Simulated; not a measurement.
C2H6ClF2PSi: several calculations on one system

**1. Relaxation**

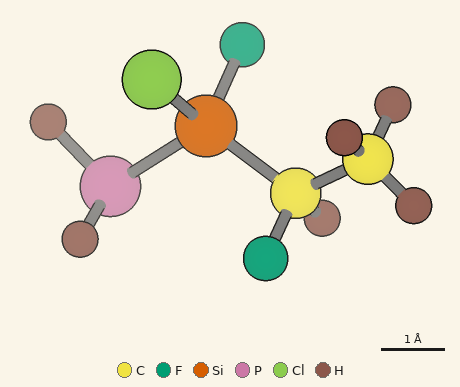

This is the input geometry for a relaxation of C₂H₆ClF₂PSi. The picture is a ball-and-stick view, seen at a tilt.

The run was meant to prepare an end point of a later path (inversion) calculation, from a guessed geometry; whether the relaxed structure still is that end point isn't judged here.

Theory: RKS B3LYP-D4/cc-pVDZ.

Input
```yaml
crystal:
  periodic: [false, false, false]
  atoms:
    - { symbol: C, position_ang: [0.095, -2.105, 0.0751] }
    - { symbol: C, position_ang: [0.2243, -0.6561, 0.6123] }
    - { symbol: F, position_ang: [1.5413, -0.4372, 0.7304] }
    - { symbol: Si, position_ang: [-0.4353, 0.736, -0.3921] }
    - { symbol: F, position_ang: [-2.093, 0.4961, -0.5207] }
    - { symbol: P, position_ang: [-0.1592, 2.7181, 0.5605] }
    - { symbol: Cl, position_ang: [0.3082, 0.7875, -2.2756] }
    - { symbol: H, position_ang: [-0.9726, -2.305, -0.0509] }
    - { symbol: H, position_ang: [0.5209, -2.7699, 0.7763] }
    - { symbol: H, position_ang: [0.5348, -2.1706, -0.8888] }
    - { symbol: H, position_ang: [-0.1991, -0.6208, 1.6465] }
    - { symbol: H, position_ang: [1.2463, 2.778, 0.307] }
    - { symbol: H, position_ang: [-0.5911, 3.5142, -0.5651] }
basis:
  gaussian: { orbitals: cc-pVDZ }
hamiltonian:
  xc: b3lyp
  dispersion: d4
relax:
  f_tol: 0.015
  max_steps: 40
```

Run as
```bash
dft run input.yaml --threads 2 --pin off --max-ram 3072MiB --backend cpu --events-out ev --progress --plain --runs-dir out
```

Question: Predict the outcome.

Answer: The atom that moves furthest after the best rigid fit is Cl7 (0.29 Å). By element the largest moves are Cl 0.29 Å, F 0.26 Å, H 0.20 Å, Si 0.12 Å, C 0.09 Å, P 0.08 Å. Near-neighbour distances that change, for instance: C2–F3 1.340 → 1.418 Å, Si4–Cl7 2.026 → 2.090 Å, C2–Si4 1.839 → 1.904 Å, Si4–P6 2.216 → 2.260 Å. Bond angles that change, for instance: P6–Si4–Cl7 109.3° → 114.1°, H9–C1–H10 113.4° → 108.8°, C1–C2–F3 105.4° → 109.8°. After 11 geometry steps the energy has fallen by 9.37 kcal/mol. Largest force component: 3.1 eV/Å at the start, 0.0085 eV/Å at the end.

Final geometry:

```xyz
13

C     0.1439   -2.0384    0.0332
C     0.1641   -0.6641    0.6695
F     1.5020   -0.2791    0.9373
Si   -0.5510    0.7610   -0.3705
F    -2.1897    0.5655   -0.4242
P    -0.0907    2.7552    0.5874
Cl    0.1173    0.5858   -2.3433
H    -0.8969   -2.3522   -0.1478
H     0.6191   -2.7739    0.7014
H     0.6777   -2.0369   -0.9287
H    -0.3645   -0.6771    1.6410
H     1.2998    2.6329    0.2629
H    -0.4105    3.4868   -0.6033
```

After the run, drawn alike:

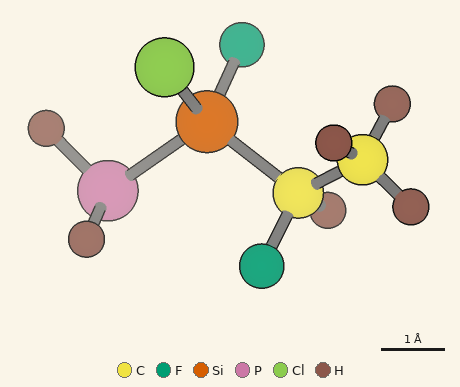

**2. Relaxation**

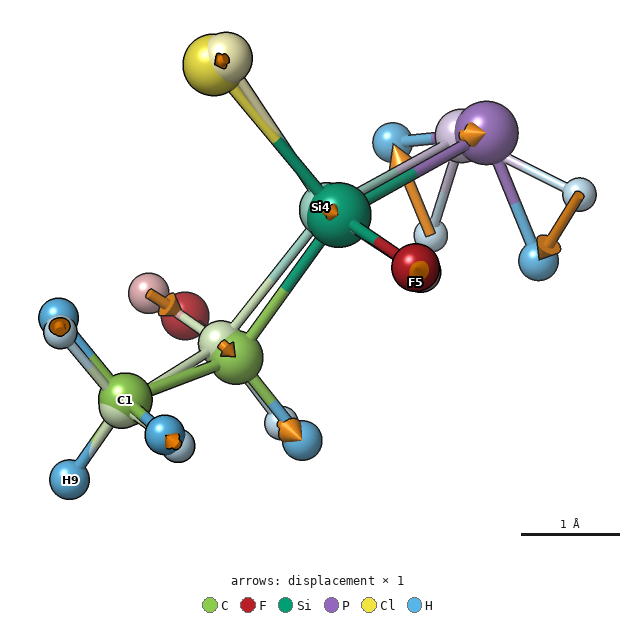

This is a relaxation of C2H6ClF2PSi. The starting structure is drawn faded, the final one solid; orange arrows show the displacements, at their true length. The two geometries are superimposed by the best rigid fit.

A ball-and-stick model, seen from a free direction.

The run was meant to prepare an end point of a later path (inversion) calculation, from a guessed geometry; whether the relaxed structure still is that end point isn't judged here.

The calculation used RKS B3LYP-D4/cc-pVDZ. (no spin polarisation; force threshold 0.015 eV/Å; at most 40 steps)

Describe the change and its energy.

Answer. Over 20 accepted moves (22 points after the start) the energy falls by 10.8 kcal/mol. The largest force component goes from 3.1 to 0.0061 eV/Å. The line search rejected the trial steps at points 4, 21 of the run, counted from 0. The atom that moves furthest after the best rigid fit is an H atom (1.03 Å). By element the largest moves are H 1.03 Å, F 0.48 Å, P 0.33 Å, C 0.22 Å, Cl 0.17 Å, Si 0.17 Å. Near-neighbour distances that change, for instance: C–F 1.340 → 1.415 Å, C–Si 1.839 → 1.905 Å, Cl–Si 2.026 → 2.087 Å, C–H 1.056 → 1.101 Å. Among the angles between lasting bonds that change: Si–P–H 96.9° → 91.5°, Si–P–H 94.8° → 90.1°, H–C–H 113.4° → 108.7°. Among other motions, groups turn about P–Si by about 55°.

**3. Path**

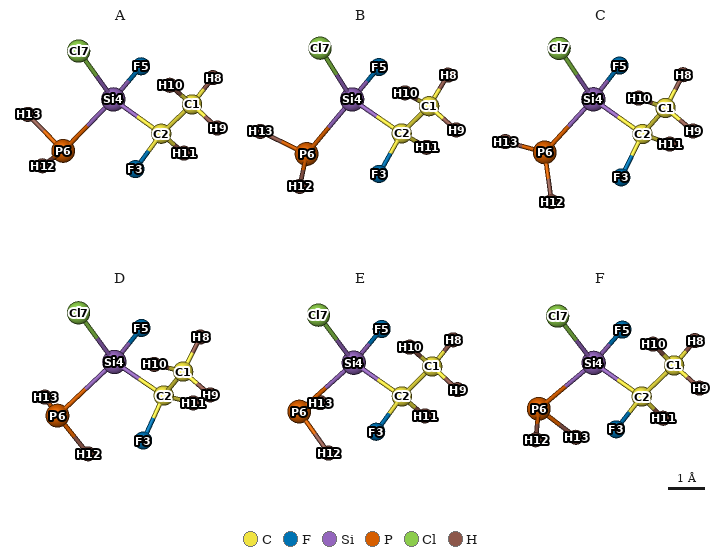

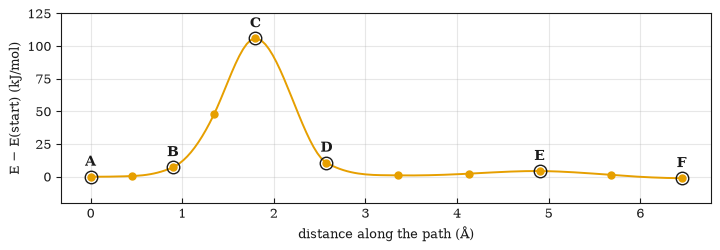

A nudged-elastic-band calculation for C2H6ClF2PSi. Images are numbered from 0 (start) to 10 (end). Frames A to F are images 0, 2, 4, 5, 8, 10. The picture is a ball-and-stick view, seen at a tilt.

Method: RKS B3LYP-D4/cc-pVDZ. Set-up: 9 movable images; climbing image; force threshold 0.03 eV/Å; iteration limit 51; starting path through a guess of the saddle point.

**Describe the mechanism and the energy profile.**

The path has more than one stage, and so few images may leave a stage unresolved. No bond forms or breaks between the ends. Among the angles between lasting bonds that change up to the highest image: Si4–P6–H13 93.0° → 124.6°, Si4–P6–H12 91.5° → 120.9°. The highest point, image 4, lies 105.9 kJ/mol above the start and 107.0 kJ/mol above the end; the end is at −1.1 kJ/mol relative to the start. The band converged in 28 iterations. The largest component of the band force went from 24 to 0.02 eV/Å. The climbing image converged on the top of the path. Its vibrational analysis gives one imaginary mode (703i cm⁻¹), as a transition state must have.

Wall-clock times: B3LYP-D4/cc-pVDZ relaxation (2 runs, 13 atoms), 30 to 56 s each; B3LYP-D4/cc-pVDZ vibrational analysis, 2.1 min; B3LYP-D4/cc-pVDZ path search (13 atoms), 9.2 min. They ran on 2 threads of AMD EPYC 9R45 (Zen 5). Each time covers all that its run computed. The hosts were shared, so the times are rough. The program was a development build.
